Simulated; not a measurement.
# Single-point calculation, with input and output: C$_{5}$H$_{4}$O$_{2}$ (charge +1)

C$_{5}$H$_{4}$O$_{2}$, charge +1, multiplicity 2, computed with HF/STO-3G, UHF.

The geometry was optimised with HF/STO-3G.

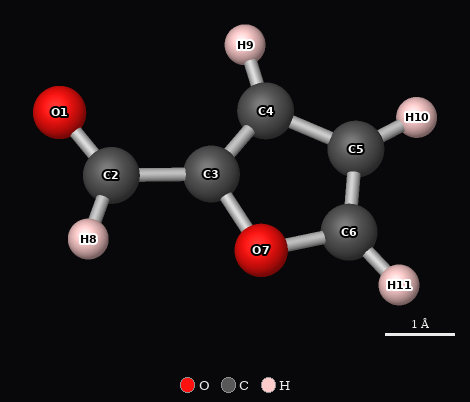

Figure 1. The structure as given in the input (ball-and-stick view, seen at a tilt; atoms are numbered from 1 in the order of the input). Bond lengths as drawn: C–C 1.34 to 1.50 Å, C–H 1.08 to 1.10 Å and C–O 1.22 to 1.38 Å.

**Input**
```yaml
crystal:
  periodic: [false, false, false]
  atoms:
    - symbol: O
      position_ang: [0.376318, -1.669765, 2.402606]
    - symbol: C
      position_ang: [0.065517, -1.707385, 1.221925]
    - symbol: C
      position_ang: [0.013675, -0.497277, 0.334816]
    - symbol: C
      position_ang: [0.263662, 0.808489, 0.561100]
    - symbol: C
      position_ang: [0.040436, 1.487982, -0.687443]
    - symbol: C
      position_ang: [-0.325735, 0.540713, -1.566593]
    - symbol: O
      position_ang: [-0.355827, -0.698561, -0.980075]
    - symbol: H
      position_ang: [-0.204649, -2.645973, 0.709520]
    - symbol: H
      position_ang: [0.570216, 1.250835, 1.495785]
    - symbol: H
      position_ang: [0.146394, 2.543455, -0.876070]
    - symbol: H
      position_ang: [-0.590018, 0.587467, -2.615569]
basis:
  gaussian: {orbitals: STO-3G}
hamiltonian: {xc: hf}
total_charge: 1
magnetization: {spin_polarized: true, initial_magnetization: 1}
```

Run as:
```bash
dft run in.yaml --threads 1 --pin off --max-ram 3480MiB --events-out events.jsonl --progress --plain --runs-dir runs
```

**Log**
```
Functional definition: HF
  name "HF"
  exchange = exact_x
  correlation = 0
558 factors; integrals over basis functions are off by at most 5.3e-5 eV
mean field evaluation 1: about -9156.0274 eV, gradient 3.0e1 eV
mean field evaluation 2: about -9156.3107 eV, gradient 3.0e1 eV
mean field evaluation 4: about -9163.1062 eV, gradient 3.5e0 eV
mean field evaluation 8: about -9163.4780 eV, gradient 1.4e0 eV
mean field evaluation 16: about -9163.7798 eV, gradient 2.4e-2 eV
mean field evaluation 32: about -9163.5506 eV, gradient 5.7e-1 eV
mean field evaluation 64: about -9163.1152 eV, gradient 2.8e0 eV
mean field evaluation 96: about -9163.7489 eV, gradient 1.1e-5 eV
mean field evaluation 128: about -9162.9063 eV, gradient 1.6e-1 eV
mean field -9163.76918553 eV, -336.7623061424 hartree, gradient 3.1e-5 eV, S^2 1.174189; 2 other end points of the search recorded, 0 dependent functions left out
reference -9163.76918553 eV, -336.7623061424 hartree; 25, 24 occupied and 14, 15 virtual orbitals, 558 factors
Total energy: -9163.76918553 eV, -336.7623061424 hartree
```

**Key numbers**

- outcome: converged
- total energy: −336.762306 hartree
- basis functions: 39
- ⟨S²⟩: 1.174
- SCF solution under orbital rotations: stable
- hardware: 1 thread of Intel Xeon (Granite Rapids), 12 GiB of memory available, shared host
- wall time: 1.1 s
- peak memory: 0.12 GiB

**Notes**

⟨S²⟩ is 1.17 against 0.75 for a pure state: the solution is spin-contaminated.
